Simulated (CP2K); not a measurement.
# N 1s spectrum of isocyanoacetylene

Isocyanoacetylene (C₃HN) as a free molecule: its N 1s excitations, computed by linear-response time-dependent DFT in CP2K (PBE with 45 % exact exchange, aug-cc-pVTZ basis) at a relaxed geometry; the core level is corrected by the GW2X method. Each line is drawn as a Gaussian of 0.4 eV full width. The dashed line marks the ionisation threshold.

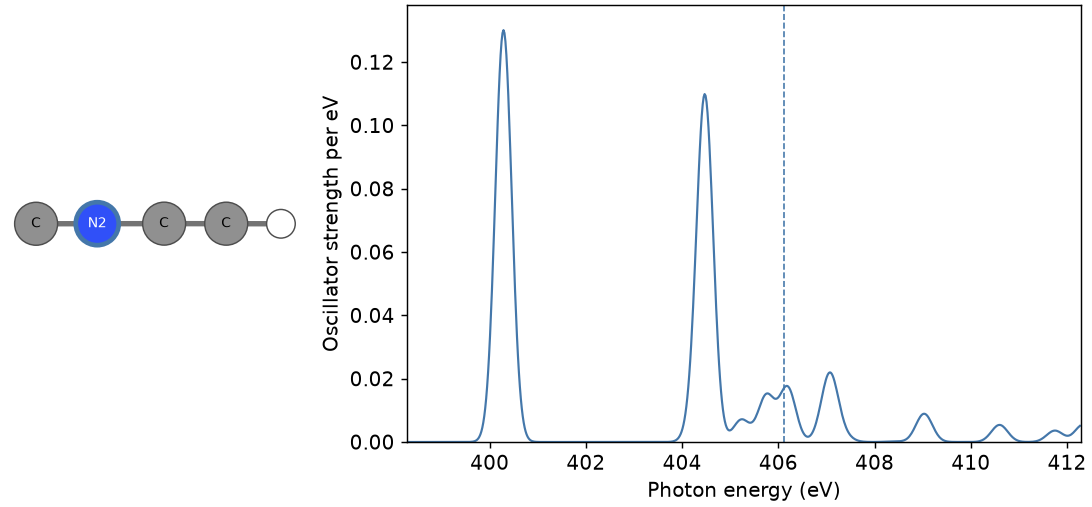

The first maximum lies at 400.3 eV, 5.8 eV below the threshold at 406.1 eV. Vibrations are left out, and the scale can be off by about 1 eV. Above the threshold the continuum is cut into single lines by the finite basis, so their positions mean little.

The run (CP2K, core-level spectrum, PBEh(45%), all-electron, C3HN, 5 atoms, basis aug-cc-pVTZ) took 34 s on 2 threads of Arm Neoverse V1, shared host.
